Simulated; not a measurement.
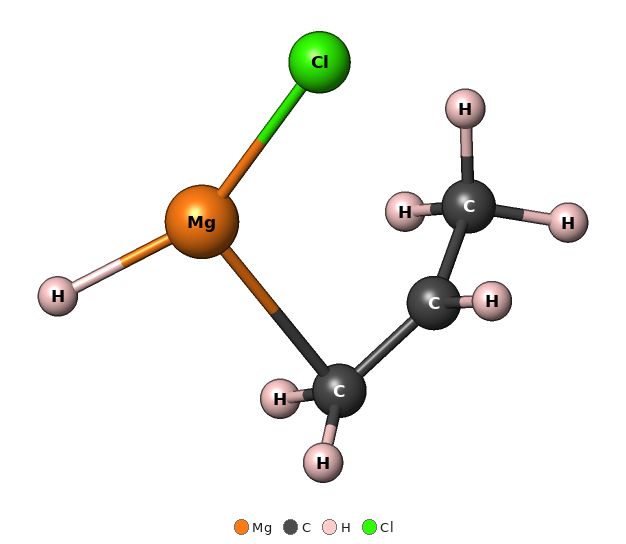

Harmonic vibrations computed with RKS PBE0-D4/def2-TZVP at a stationary point of the same level.

Minimum or transition state?

Answer. A minimum: no imaginary frequency, and the lowest mode lies at 31 cm⁻¹.

List the wavenumbers.

Answer. 30 modes: 31, 102, 109, 166, 199, 244, 314, 399, 420, 442, 643, 933, 942, 968, 1042, 1081, 1201, 1329, 1395, 1440, 1467, 1487, 1615, 1693, 3046, 3111, 3136, 3137, 3167, 3226 cm⁻¹.

Run time: the PBE0-D4/def2-TZVP vibrational analysis behind this (12 atoms in its input) took 86 s on 8 threads (processor not recorded). The program was a development build.
